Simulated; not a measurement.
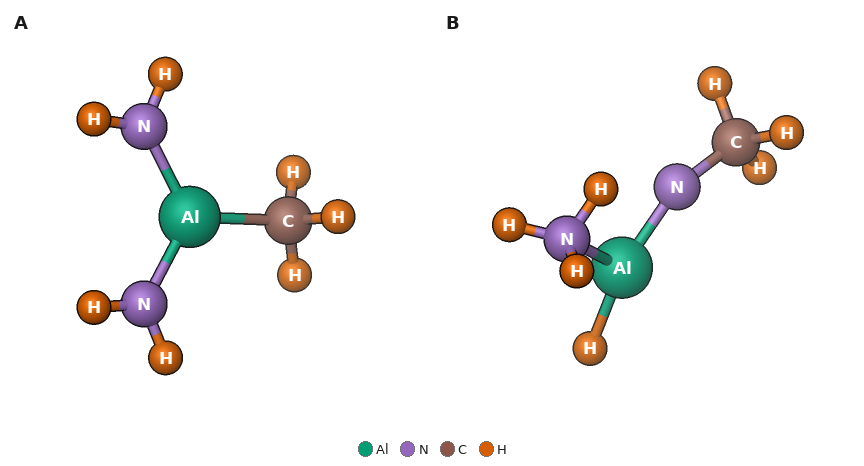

2 stationary structures of one formula. Geometries: PBE0-D4/def2-TZVP. Electronic energies: CCSD(T)/CBS (MP2 limit from def2-TZVPP and def2-QZVPP plus CCSD(T) − MP2), without zero-point energy. Each is one conformer, not always the lowest.

> Rank them by energy, lowest first.

A is lowest (a minimum); B lies 313.0 kJ/mol above it (a minimum).
